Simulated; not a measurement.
A series of calculations on CH4AlBrCl2

### Relaxation

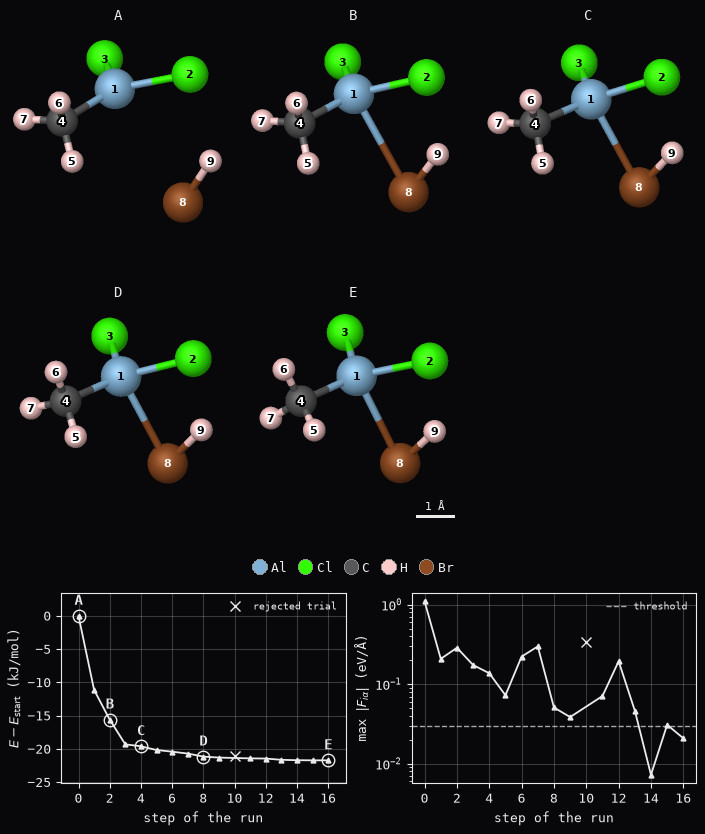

Frames of a relaxation of CH$_{4}$AlBrCl$_{2}$, marked on the history of the run. The picture is a ball-and-stick view, seen at a tilt.

The run was meant to prepare an end point of a later path (reaction) calculation, from a guessed geometry; whether the relaxed structure still is that end point isn't judged here.

Theory: RKS PBE-D4/def2-SVP. Set-up: no spin polarisation; force threshold 0.03 eV/Å; at most 50 steps.

> Describe the path.

After 15 accepted moves (16 points after the start) the energy has fallen by 21.7 kJ/mol. Largest force component: 1.1 eV/Å at the start, 0.021 eV/Å at the end. The line search rejected the trial step at point 10 of the run, counted from 0. H7 moves most after the best rigid fit: 0.67 Å. Largest moves by element: H 0.67 Å, Br 0.65 Å, Al 0.32 Å, Cl 0.28 Å, C 0.13 Å. Near-neighbour distances that change, for instance: Al1–Br8 3.606 → 2.739 Å, Cl2–Br8 3.829 → 3.391 Å, Br8–H9 1.511 → 1.483 Å, Al1–Cl2 2.203 → 2.189 Å. New bonds form, among them: Al1–Br8 (3.61 → 2.74 Å). Bond angles that change, for instance: Al1–C4–H5 109.1° → 111.7°, Cl3–Al1–C4 125.3° → 123.0°. Among other motions, groups turn about Al1–C4 by about 40°. From step 0 to 2: Br8 moves most (0.38 Å), energy −15.6 kJ/mol. From step 2 to 4: Br8 moves most (0.18 Å), energy −4.01 kJ/mol. From step 4 to 8: H5 moves most (0.24 Å), energy −1.55 kJ/mol. From step 8 to 16: H7 moves most (0.28 Å), energy −0.56 kJ/mol.

Limits of the set-up: the start holds two separate molecules, 2.6 Å apart at their closest, whose relative position is a soft coordinate.

### Relaxation

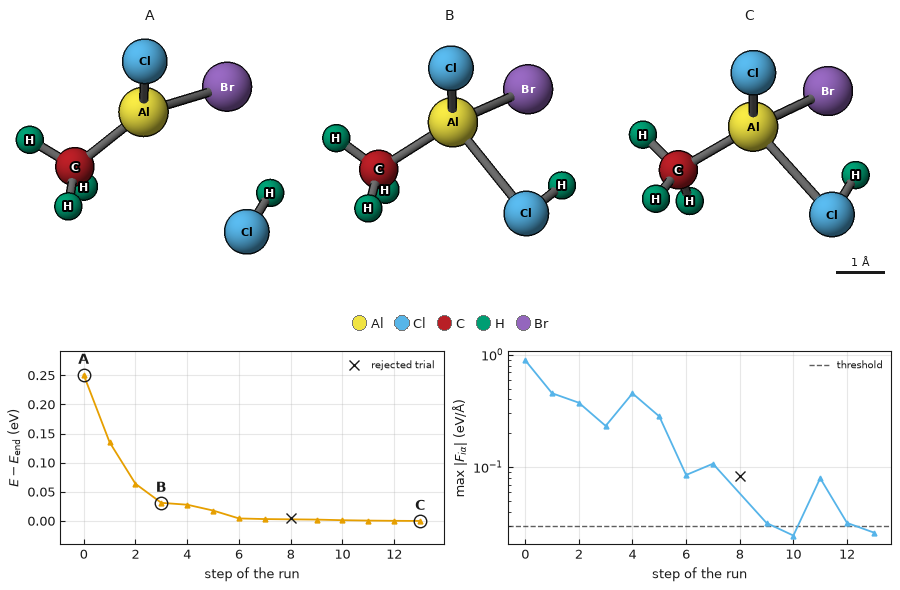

Frames of a relaxation of CH4AlBrCl2, marked on the history of the run. A ball-and-stick model, seen at a tilt.

The run was meant to prepare an end point of a later path (reaction) calculation, from a guessed geometry; whether the relaxed structure still is that end point isn't judged here.

The calculation used RKS PBE-D4/def2-SVP.

The input:
```yaml
crystal:
  periodic: [false, false, false]
  atoms:
    - { symbol: Al, position_ang: [0.161544, -0.63105, -0.528312] }
    - { symbol: Cl, position_ang: [-0.103838, 0.15199, 2.792074] }
    - { symbol: Cl, position_ang: [1.906601, 0.438438, -1.041142] }
    - { symbol: C, position_ang: [-1.639982, -0.07987, -1.000382] }
    - { symbol: H, position_ang: [-2.389478, -0.81893, -0.65754] }
    - { symbol: H, position_ang: [-1.883641, 0.90125, -0.545931] }
    - { symbol: H, position_ang: [-1.729102, 0.03197, -2.100576] }
    - { symbol: Br, position_ang: [0.543499, -2.777038, 0.433155] }
    - { symbol: H, position_ang: [0.172496, -1.148259, 2.614753] }
basis:
  gaussian: { orbitals: def2-SVP }
hamiltonian:
  xc: pbe
  dispersion: d4
relax:
  f_tol: 0.03
  max_steps: 50
output:
  orbitals: {}
```

Command:
```bash
dft run input.yaml --threads 4 --pin off --max-ram 5120MiB --backend cpu --events-out ev --progress --plain --runs-dir out
```

### Describe the path.

The atom that moves furthest after the best rigid fit is H9 (0.51 Å). By element the largest moves are H 0.51 Å, Cl 0.50 Å, Al 0.39 Å, Br 0.10 Å, C 0.10 Å. Among the contacts that change: Al1–Cl2 3.422 → 2.542 Å, Br8–H9 2.748 → 2.171 Å, Cl2–Br8 3.816 → 3.326 Å, Cl2–H9 1.341 → 1.364 Å. New bonds form, among them: Al1–Cl2 (3.42 → 2.54 Å). Among the angles between lasting bonds that change: C4–Al1–Br8 120.2° → 117.6°. Among other motions, groups turn about Al1–C4 by about 20°. Over 12 accepted moves (13 points after the start) the energy falls by 0.251 eV. Largest force component: 0.89 eV/Å at the start, 0.026 eV/Å at the end. The line search rejected the trial step at point 8 of the run, counted from 0. The forces were under the threshold at step 10 (counted from 0), but the run went on from there. From step 0 to 3: Cl2 moves most (0.58 Å), energy −0.220 eV. From step 3 to 13: H atoms move most (0.34 Å), energy −0.031 eV.

Limits of the set-up: the start holds two separate molecules, 2.7 Å apart at their closest, whose relative position is a soft coordinate.

### Path

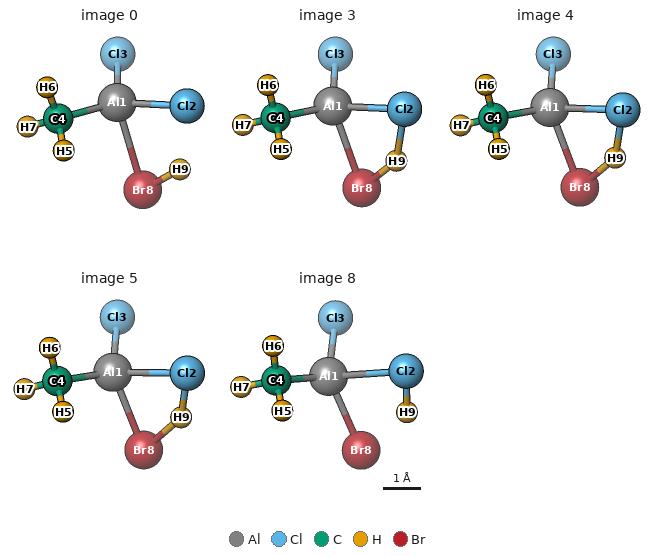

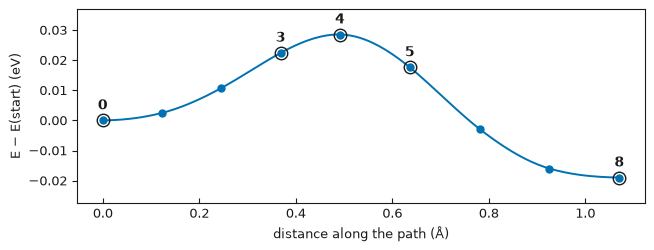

A nudged-elastic-band calculation for CH₄AlBrCl₂. Images are numbered from 0 (start) to 8 (end). The picture is a ball-and-stick view, seen at a tilt.

The calculation used an electronic-structure code, RKS PBE-D4/def2-SVP. Settings: 7 movable images; climbing image; force threshold 0.03 eV/Å; iteration limit 60; starting path through a guess of the saddle point.

> Describe the mechanism and the energy profile.

A hydrogen atom shifts from one atom to another. Breaking: Br8–H9 (1.48 → 1.67 at the top → 2.17 Å). Forming: Cl2–H9 (2.15 → 1.65 at the top → 1.36 Å). Forward barrier 0.029 eV, backward barrier 0.048 eV, with image 4 at the top; the reaction energy is −0.019 eV. The band converged in 13 iterations. The largest component of the band force went from 1.9 to 0.025 eV/Å. The climbing image converged on the top of the path. Its vibrational analysis gives one imaginary mode (189i cm⁻¹), as a transition state must have. So low a barrier is close to what the force threshold can resolve.

The run took 2.2 min on 4 threads of Arm Neoverse V1, with other jobs on the host, peak memory 0.19 GiB.
